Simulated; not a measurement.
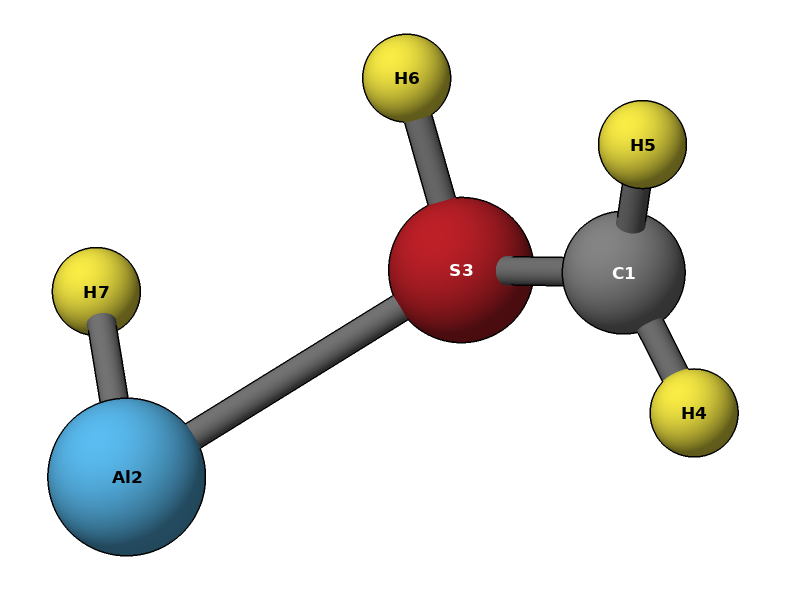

The questions are on Mulliken charges. State: neutral, doublet. The computed structure is the end point of a PBE0-D4/def2-TZVP optimisation. No frequency run is at hand to confirm it as a minimum. Method: UKS PBE0-D4/def2-TZVP.

**Which atom carries the highest charge (most positive or least negative)?**

H6 (0.18 e).

**And the lowest?**

C1 (−0.32 e).

Give the Mulliken charges atom by atom.

```json
{"atom": "C1", "value (e)": "−0.32"}
{"atom": "Al2", "value (e)": "0.01"}
{"atom": "S3", "value (e)": "−0.03"}
{"atom": "H4", "value (e)": "0.16"}
{"atom": "H5", "value (e)": "0.16"}
{"atom": "H6", "value (e)": "0.18"}
{"atom": "H7", "value (e)": "−0.17"}
```

Mulliken values depend strongly on the basis set and can even reverse the polarity of a bond.

Run time: the PBE0-D4/def2-TZVP run behind this (7 atoms in its input) needed 80 s of wall time on 2 threads of Intel Xeon Platinum 8488C. The host was shared, and the program was a development build.
